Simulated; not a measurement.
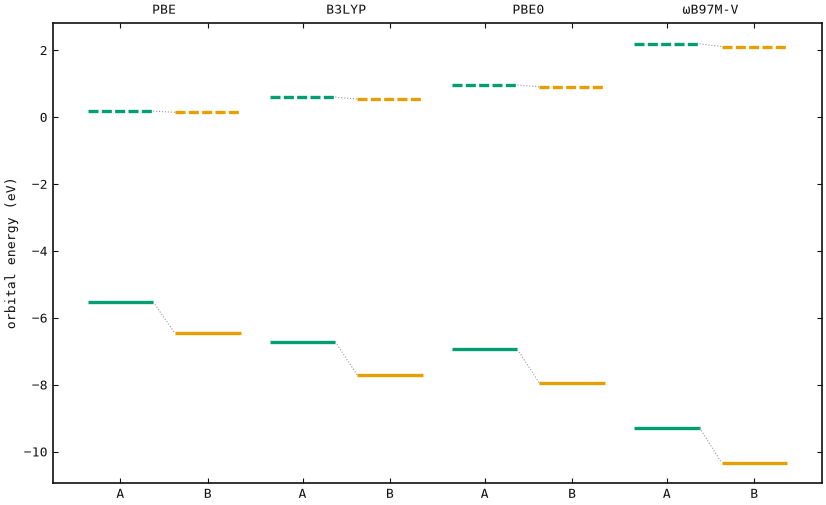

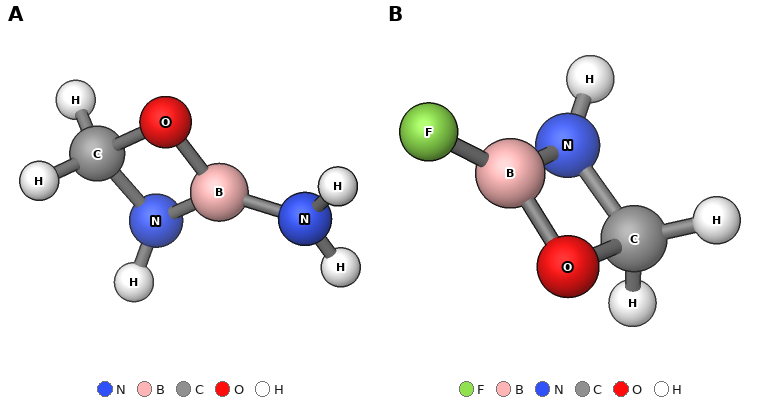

One change: A, CH₅BN₂O (SMILES NB1NCO1), becomes B, CH₃BFNO (SMILES FB1NCO1). NH₂ on B is replaced by F. HOMO (solid) and LUMO (dashed) computed in def2-TZVPP at PBE0-D4/def2-TZVP geometries, both minima by their frequencies, gas phase. Empty levels above zero depend strongly on the basis.

What does the change do to HOMO and LUMO?

Answer. PBE: the HOMO falls by 0.94 eV, the LUMO falls by 0.04 eV, and the separation goes from 5.70 to 6.60 eV. B3LYP: the HOMO falls by 0.99 eV, the LUMO falls by 0.05 eV, and the separation goes from 7.31 to 8.25 eV. PBE0: the HOMO falls by 1.00 eV, the LUMO falls by 0.05 eV, and the separation goes from 7.90 to 8.86 eV. ωB97M-V: the HOMO falls by 1.04 eV, the LUMO falls by 0.08 eV, and the separation goes from 11.48 to 12.43 eV.

Do the functionals agree on the effect?

Answer. They agree on the direction for both levels; the HOMO shift lies between −1.04 and −0.94 eV and the LUMO shift between −0.08 and −0.04 eV, while the separations themselves differ by up to 5.8 eV between functionals.
